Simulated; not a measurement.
Run report: AlSiH$_{7}$O$_{2}$, geometry relaxation (part 1 of 2)

System: AlSiH$_{7}$O$_{2}$.
Method: RKS revPBE/def2-SVP.

The input holds or restrains some coordinates. It belongs to a series of runs on one base structure; here: pulled along the bonds that form and break, towards end B. Figures and captions count atoms from 1; the log counts them from 0 in places.

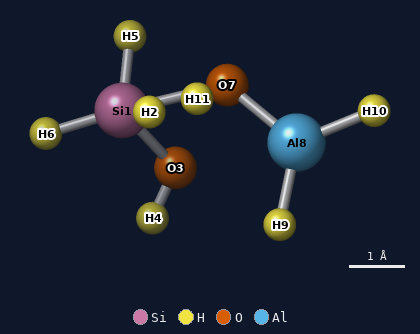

Figure 1. The structure as given in the input (ball-and-stick view, seen at a tilt; atoms are numbered from 1 in the order of the input). Sticks mark near contacts.

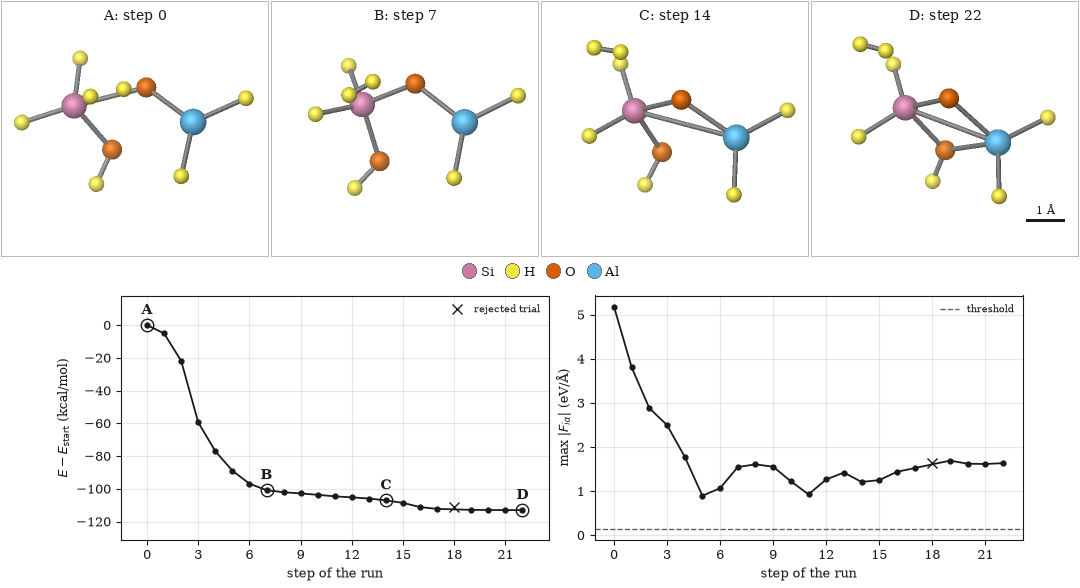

Figure 2. Frames of the restrained relaxation (ball-and-stick view, seen at a tilt) above the curves, on which the letters mark them (the first geometry is step 0 here and step 1 in the log).

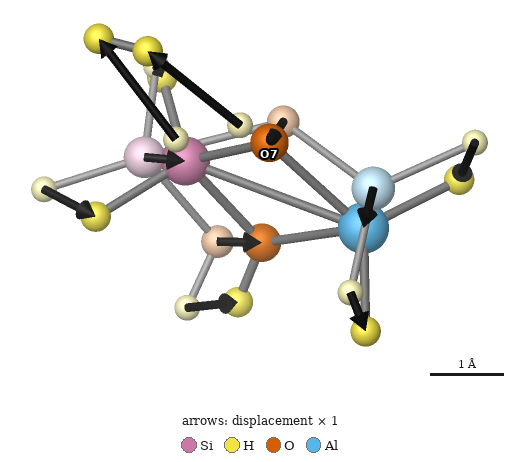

Figure 3. Start (faint) and end (solid) with the displacements as black arrows, at true length (ball-and-stick view, seen at a tilt). The two geometries are laid on each other by the best rigid fit. Over 22 geometry steps the energy falls by 113.0 kcal/mol. Largest force component: 5.2 eV/Å at the start, 1.6 eV/Å at the end. The line search rejected the trial step at point 18 (counted from 0) and went back. The atom that moves furthest after the best rigid fit is H2 (1.75 Å). By element the largest moves are H 1.75 Å, O 1.20 Å, Al 0.63 Å, Si 0.58 Å. Among the contacts that change: O3–Al8 2.810 → 2.064 Å, Si1–Al8 3.336 → 2.695 Å, Si1–O7 1.980 → 1.663 Å, H2–H11 0.963 → 0.721 Å. New bonds form: H2–H11 (0.96 → 0.72 Å), O3–Al8 (2.81 → 2.06 Å). Among the angles that change: H6–Si1–O7 176.5° → 118.8°, H5–Si1–O7 72.9° → 117.1°, O3–Si1–O7 67.1° → 91.8°. (Atoms are counted from 1 in the order of the input.)

These pictures come from the run below.

### The input
```yaml
crystal:
  periodic: [false, false, false]
  atoms:
    - { symbol: Si, position_ang: [0.0, 0.0, 0.0] }
    - { symbol: H, position_ang: [0.0, 0.0, 1.81] }
    - { symbol: O, position_ang: [1.5842, 0.0, -0.5594] }
    - { symbol: H, position_ang: [1.9006, -0.9521, -0.6761] }
    - { symbol: H, position_ang: [-0.6877, 1.1914, -0.4862] }
    - { symbol: H, position_ang: [-0.6877, -1.1914, -0.4862] }
    - { symbol: O, position_ang: [1.0384, 1.566, 0.6243] }
    - { symbol: Al, position_ang: [2.4929, 1.4846, 1.6472] }
    - { symbol: H, position_ang: [3.2106, 0.1184, 1.8753] }
    - { symbol: H, position_ang: [3.0499, 2.7795, 2.3155] }
    - { symbol: H, position_ang: [0.5308, 0.8005, 1.7351] }
basis:
  gaussian: { orbitals: def2-SVP }
hamiltonian:
  xc: revpbe
relax:
  f_tol: 0.15
  max_steps: 25
  restrain:
    - { distance: [0, 6], at: 1.68, k: 30.0 }
    - { distance: [10, 1], at: 0.66, k: 30.0 }
    - { distance: [0, 1], at: 2.66, k: 30.0 }
    - { distance: [10, 6], at: 2.21, k: 30.0 }
```

Run as:
```bash
dft run input.yaml --threads 2 --pin off --max-ram 3072MiB --backend cpu --events-out ev --progress --plain --runs-dir out
```

### Log
```
The last accepted step is kept in [file] (removed where the run ends without a failure and the disk answers)
Engine: dft, aarch64-unknown-linux-gnu
Functional definition: revPBE
  parameter kappa = 1.245
  parameter beta = 0.06672455060314922
  exchange = pbe_x(kappa = kappa, mu = beta*pi^2/3)
  correlation = pbe_c(beta = beta)
1081 factors; their error is unknown
mean field evaluation 1: about -18654.9369 eV, gradient 8.1e1 eV
mean field evaluation 2: about -18466.2081 eV, gradient 2.5e2 eV
mean field evaluation 4: about -18663.6704 eV, gradient 4.5e1 eV
mean field evaluation 8: about -18667.8823 eV, gradient 2.3e-1 eV
mean field evaluation 16: about -18667.8219 eV, gradient 2.3e-4 eV
mean field -18667.82191362 eV, -686.0298018215 hartree, gradient 6.9e-5 eV, S^2 0.000000; 0 other end points of the search recorded, 0 dependent functions left out
the calculation of the forces begins
reference -18667.82196965 eV, -686.0298038805 hartree; 25, 25 occupied and 74, 74 virtual orbitals, 1081 factors
relax step   1: F+E_penalty+E_count = -18667.82191362 eV  Δ(F+E_penalty+E_count) = +0.000e0 eV  max|allowed force component| = 5.184e0 eV/Å  E_restraint = 22.43038544 eV  max|allowed force component, restraints' pulls added| = 2.446e1 eV/Å  Δτ_max = 0.0000 Å  (28 SCF iters, accepted)
  distance Si 0 - O 6 = 1.9800 Å
  distance H 10 - H 1 = 0.9634 Å
  distance Si 0 - H 1 = 1.8100 Å
  distance H 10 - O 6 = 1.4414 Å
these checks for a lower state are left out or cut short: starts, cluster_reference, orbital_swaps, neighbouring_geometries, increment
1081 factors; their error is unknown
mean field -18668.04287639 eV, -686.0379220535 hartree, gradient 6.6e-6 eV, S^2 0.000000; 0 other end points of the search recorded, 0 dependent functions left out
[... from here on the field's lines of each further geometry are left out, up to the last ...]
relax step   2: F+E_penalty+E_count = -18668.04287639 eV  Δ(F+E_penalty+E_count) = -2.210e-1 eV  max|allowed force component| = 3.806e0 eV/Å  E_restraint = 9.33104490 eV  max|allowed force component, restraints' pulls added| = 1.521e1 eV/Å  Δτ_max = 0.1949 Å  (36 SCF iters, accepted)
relax step   3: F+E_penalty+E_count = -18668.77069340 eV  Δ(F+E_penalty+E_count) = -7.278e-1 eV  max|allowed force component| = 2.880e0 eV/Å  E_restraint = 1.95595762 eV  max|allowed force component, restraints' pulls added| = 7.855e0 eV/Å  Δτ_max = 0.1947 Å  (34 SCF iters, accepted)
relax step   4: F+E_penalty+E_count = -18670.40013170 eV  Δ(F+E_penalty+E_count) = -1.629e0 eV  max|allowed force component| = 2.497e0 eV/Å  E_restraint = 0.04421731 eV  max|allowed force component, restraints' pulls added| = 1.453e0 eV/Å  Δτ_max = 0.1938 Å  (33 SCF iters, accepted)
relax step   5: F+E_penalty+E_count = -18671.16028679 eV  Δ(F+E_penalty+E_count) = -7.602e-1 eV  max|allowed force component| = 1.779e0 eV/Å  E_restraint = 0.07721017 eV  max|allowed force component, restraints' pulls added| = 1.388e0 eV/Å  Δτ_max = 0.1947 Å  (29 SCF iters, accepted)
relax step   6: F+E_penalty+E_count = -18671.67920634 eV  Δ(F+E_penalty+E_count) = -5.189e-1 eV  max|allowed force component| = 8.959e-1 eV/Å  E_restraint = 0.10989950 eV  max|allowed force component, restraints' pulls added| = 1.792e0 eV/Å  Δτ_max = 0.1989 Å  (28 SCF iters, accepted)
relax step   7: F+E_penalty+E_count = -18672.02111968 eV  Δ(F+E_penalty+E_count) = -3.419e-1 eV  max|allowed force component| = 1.067e0 eV/Å  E_restraint = 0.09289931 eV  max|allowed force component, restraints' pulls added| = 1.325e0 eV/Å  Δτ_max = 0.1949 Å  (27 SCF iters, accepted)
relax step   8: F+E_penalty+E_count = -18672.19394809 eV  Δ(F+E_penalty+E_count) = -1.728e-1 eV  max|allowed force component| = 1.546e0 eV/Å  E_restraint = 0.06852960 eV  max|allowed force component, restraints' pulls added| = 3.788e-1 eV/Å  Δτ_max = 0.2000 Å  (27 SCF iters, accepted)
relax step   9: F+E_penalty+E_count = -18672.24846562 eV  Δ(F+E_penalty+E_count) = -5.452e-2 eV  max|allowed force component| = 1.607e0 eV/Å  E_restraint = 0.07789531 eV  max|allowed force component, restraints' pulls added| = 3.713e-1 eV/Å  Δτ_max = 0.2000 Å  (27 SCF iters, accepted)
relax step  10: F+E_penalty+E_count = -18672.28000431 eV  Δ(F+E_penalty+E_count) = -3.154e-2 eV  max|allowed force component| = 1.554e0 eV/Å  E_restraint = 0.06859498 eV  max|allowed force component, restraints' pulls added| = 3.067e-1 eV/Å  Δτ_max = 0.2000 Å  (26 SCF iters, accepted)
relax step  11: F+E_penalty+E_count = -18672.31671030 eV  Δ(F+E_penalty+E_count) = -3.671e-2 eV  max|allowed force component| = 1.223e0 eV/Å  E_restraint = 0.08500147 eV  max|allowed force component, restraints' pulls added| = 5.513e-1 eV/Å  Δτ_max = 0.1996 Å  (27 SCF iters, accepted)
relax step  12: F+E_penalty+E_count = -18672.35639637 eV  Δ(F+E_penalty+E_count) = -3.969e-2 eV  max|allowed force component| = 9.265e-1 eV/Å  E_restraint = 0.09878550 eV  max|allowed force component, restraints' pulls added| = 8.603e-1 eV/Å  Δτ_max = 0.1983 Å  (27 SCF iters, accepted)
relax step  13: F+E_penalty+E_count = -18672.38426202 eV  Δ(F+E_penalty+E_count) = -2.787e-2 eV  max|allowed force component| = 1.265e0 eV/Å  E_restraint = 0.06498407 eV  max|allowed force component, restraints' pulls added| = 2.331e-1 eV/Å  Δτ_max = 0.1998 Å  (26 SCF iters, accepted)
relax step  14: F+E_penalty+E_count = -18672.41463365 eV  Δ(F+E_penalty+E_count) = -3.037e-2 eV  max|allowed force component| = 1.421e0 eV/Å  E_restraint = 0.06101535 eV  max|allowed force component, restraints' pulls added| = 2.013e-1 eV/Å  Δτ_max = 0.1999 Å  (28 SCF iters, accepted)
relax step  15: F+E_penalty+E_count = -18672.46410799 eV  Δ(F+E_penalty+E_count) = -4.947e-2 eV  max|allowed force component| = 1.208e0 eV/Å  E_restraint = 0.09434292 eV  max|allowed force component, restraints' pulls added| = 1.021e0 eV/Å  Δτ_max = 0.1964 Å  (27 SCF iters, accepted)
relax step  16: F+E_penalty+E_count = -18672.53137031 eV  Δ(F+E_penalty+E_count) = -6.726e-2 eV  max|allowed force component| = 1.250e0 eV/Å  E_restraint = 0.07851605 eV  max|allowed force component, restraints' pulls added| = 6.153e-1 eV/Å  Δτ_max = 0.1910 Å  (27 SCF iters, accepted)
relax step  17: F+E_penalty+E_count = -18672.64223798 eV  Δ(F+E_penalty+E_count) = -1.109e-1 eV  max|allowed force component| = 1.438e0 eV/Å  E_restraint = 0.06664234 eV  max|allowed force component, restraints' pulls added| = 4.911e-1 eV/Å  Δτ_max = 0.1997 Å  (27 SCF iters, accepted)
relax step  18: F+E_penalty+E_count = -18672.68875776 eV  Δ(F+E_penalty+E_count) = -4.652e-2 eV  max|allowed force component| = 1.522e0 eV/Å  E_restraint = 0.06472942 eV  max|allowed force component, restraints' pulls added| = 3.549e-1 eV/Å  Δτ_max = 0.1238 Å  (28 SCF iters, accepted)
relax step  19: F+E_penalty+E_count = -18672.63237575 eV  Δ(F+E_penalty+E_count) = +5.638e-2 eV  max|allowed force component| = 1.634e0 eV/Å  E_restraint = 0.06662965 eV  max|allowed force component, restraints' pulls added| = 1.053e0 eV/Å  Δτ_max = 0.1532 Å  (28 SCF iters, rejected (line search))
relax step  20: F+E_penalty+E_count = -18672.71538187 eV  Δ(F+E_penalty+E_count) = -2.662e-2 eV  max|allowed force component| = 1.692e0 eV/Å  E_restraint = 0.06468069 eV  max|allowed force component, restraints' pulls added| = 4.210e-1 eV/Å  Δτ_max = 0.0733 Å  (27 SCF iters, accepted)
relax step  21: F+E_penalty+E_count = -18672.71819108 eV  Δ(F+E_penalty+E_count) = -2.809e-3 eV  max|allowed force component| = 1.622e0 eV/Å  E_restraint = 0.06179173 eV  max|allowed force component, restraints' pulls added| = 1.654e-1 eV/Å  Δτ_max = 0.1000 Å  (27 SCF iters, accepted)
relax step  22: F+E_penalty+E_count = -18672.72129520 eV  Δ(F+E_penalty+E_count) = -3.104e-3 eV  max|allowed force component| = 1.615e0 eV/Å  E_restraint = 0.06285556 eV  max|allowed force component, restraints' pulls added| = 1.709e-1 eV/Å  Δτ_max = 0.0404 Å  (27 SCF iters, accepted)
the calculation of the forces begins
reference -18672.72195585 eV, -686.2098750519 hartree; 25, 25 occupied and 74, 74 virtual orbitals, 1081 factors
relax step  23: F+E_penalty+E_count = -18672.72190188 eV  Δ(F+E_penalty+E_count) = -6.067e-4 eV  max|allowed force component| = 1.634e0 eV/Å  E_restraint = 0.06238479 eV  max|allowed force component, restraints' pulls added| = 5.963e-2 eV/Å  Δτ_max = 0.0223 Å  (27 SCF iters, accepted)
  distance Si 0 - O 6 = 1.6626 Å
  distance H 10 - H 1 = 0.7215 Å
  distance Si 0 - H 1 = 2.6648 Å
  distance H 10 - O 6 = 2.2172 Å
1081 factors; their error is unknown
mean field evaluation 192: about -18672.7219 eV, gradient 1.2e-4 eV
mean field -18672.72190188 eV, -686.2098730686 hartree, gradient 2.5e-5 eV, S^2 0.000000; 1 other end points of the search recorded, 0 dependent functions left out
the calculation of the forces begins
reference -18672.72195585 eV, -686.2098750519 hartree; 25, 25 occupied and 74, 74 virtual orbitals, 1081 factors
Total energy: -18672.72195585 eV, -686.2098750519 hartree
Atom 0 at     0.421101     0.252440     0.267401 Å, force     0.258608     0.219488     0.363401 eV/Å
Atom 1 at    -1.635079     0.156838     1.959761 Å, force    -1.634030    -0.796723    -0.606081 eV/Å
Atom 2 at     1.972259     0.441152    -0.594050 Å, force     0.043617    -0.031257    -0.059634 eV/Å
Atom 3 at     2.333149    -0.247185    -1.183776 Å, force    -0.010290     0.027833     0.022925 eV/Å
Atom 4 at    -0.622930     1.025853    -0.477548 Å, force     0.009312    -0.011045    -0.006674 eV/Å
Atom 5 at     0.108805    -1.217056     0.278082 Å, force     0.004248     0.009393    -0.009432 eV/Å
Atom 6 at     1.039825     0.949371     1.644267 Å, force     0.040928    -0.158940    -0.473325 eV/Å
Atom 7 at     2.790108     1.190877     1.146134 Å, force    -0.010739     0.018880     0.008619 eV/Å
Atom 8 at     3.832153     0.069985     1.634470 Å, force    -0.008803     0.003485    -0.004277 eV/Å
Atom 9 at     3.235147     2.709233     0.892522 Å, force    -0.008502    -0.025187     0.004255 eV/Å
Atom 10 at    -1.042539     0.465392     2.232236 Å, force     1.315653     0.744071     0.760225 eV/Å
Dipole moment:    -0.246052    -0.453077    -0.592119 e Å
```

### Trajectory as extended XYZ (Å, eV, eV/Å), 23 frames, from step=1 to step=23
```
11
Properties=species:S:1:pos:R:3:forces:R:3 step=1 energy=-18667.82191
Si    0.0000    0.0000    0.0000    1.3786   2.8811   0.3798
H     0.0000    0.0000    1.8100   -0.7137  -1.0833  -0.3305
O     1.5842    0.0000   -0.5594    1.6087  -5.1836  -1.8216
H     1.9006   -0.9521   -0.6761   -0.1355   0.8893  -0.6115
H    -0.6877    1.1914   -0.4862   -1.5112  -0.1188  -0.4470
H    -0.6877   -1.1914   -0.4862   -0.3710  -1.2187   0.3221
O     1.0384    1.5660    0.6243   -0.2692   2.5931   4.9948
Al    2.4929    1.4846    1.6472   -0.1226   0.5292  -1.1598
H     3.2106    0.1184    1.8753    0.1909  -0.5956   0.2516
H     3.0499    2.7795    2.3155    0.1490   0.4956   0.1947
H     0.5308    0.8005    1.7351   -0.2040   0.8118  -1.7727
11
Properties=species:S:1:pos:R:3:forces:R:3 step=2 energy=-18668.04288
Si    0.0422    0.0810   -0.1334    2.3071   2.7862   0.5711
H     0.0130    0.0199    2.0034   -0.6178  -0.9704   0.4654
O     1.6279   -0.0352   -0.5957    1.3086  -3.8056  -1.8672
H     1.9046   -0.9679   -0.6868    0.3225  -0.4852  -0.7486
H    -0.7134    1.2102   -0.5052   -2.0016   0.7353  -1.0071
H    -0.6847   -1.1942   -0.4815    0.1062  -0.3911   0.8634
O     1.0519    1.6053    0.5372   -0.3363   1.6401   3.4863
Al    2.4824    1.4913    1.6256   -0.7526   0.4930  -1.4792
H     3.2109    0.1137    1.8776    0.0744  -0.4083   0.1977
H     3.0507    2.7844    2.3166    0.0847   0.3687   0.1252
H     0.4465    0.6884    1.8416   -0.4953   0.0374  -0.6070
11
Properties=species:S:1:pos:R:3:forces:R:3 step=3 energy=-18668.77069
Si    0.1196    0.1978   -0.2496    1.3491   1.6190   0.8955
H     0.0035    0.0028    2.1695   -1.6145  -2.6193   1.3439
O     1.6736   -0.0798   -0.6400    1.9102  -2.4647  -2.0094
H     1.9125   -1.0019   -0.7017    0.4515  -1.4703  -0.6777
H    -0.7535    1.2385   -0.5341   -2.2773   1.1582  -1.3705
H    -0.6691   -1.1779   -0.4507    0.7137   0.6946   0.9217
O     1.0571    1.6401    0.4375   -0.4508   0.7972   2.8803
Al    2.4602    1.5005    1.5920   -0.7303   0.2901  -1.4255
H     3.2090    0.1109    1.8799   -0.1364  -0.1119   0.0906
H     3.0504    2.7888    2.3155   -0.0835   0.1978  -0.0117
H     0.3686    0.5771    1.9811    0.8682   1.9093  -0.6371
11
Properties=species:S:1:pos:R:3:forces:R:3 step=4 energy=-18670.40013
Si    0.2130    0.3605   -0.2865    1.0077  -0.3071  -0.2637
H    -0.0464   -0.0833    2.3357   -1.4398  -2.4975   1.1174
O     1.7692   -0.1625   -0.7590    0.1922  -1.3659  -0.7619
H     1.9342   -1.1340   -0.7628   -0.2907   0.3567  -0.3334
H    -0.8471    1.2808   -0.6543   -0.9288   0.2798  -1.1596
H    -0.5856   -1.0701   -0.3597    0.8000   1.0643   0.8644
O     1.0192    1.6806    0.4422    0.3001   0.1575   2.0430
Al    2.4601    1.5174    1.5265   -0.2880  -0.0314  -0.6480
H     3.1860    0.1133    1.8790   -0.2340   0.1141  -0.0627
H     3.0337    2.8001    2.3012   -0.1689   0.0924  -0.2100
H     0.2957    0.4940    2.1372    1.0502   2.1370  -0.5855
```

Cost: the revPBE/def2-SVP relaxation behind this (11 atoms in its input) took 47 s of wall time on 2 threads of Arm Neoverse V1, with a peak memory of 0.13 GiB. The host was shared, so the time is rough. The program was a development build.
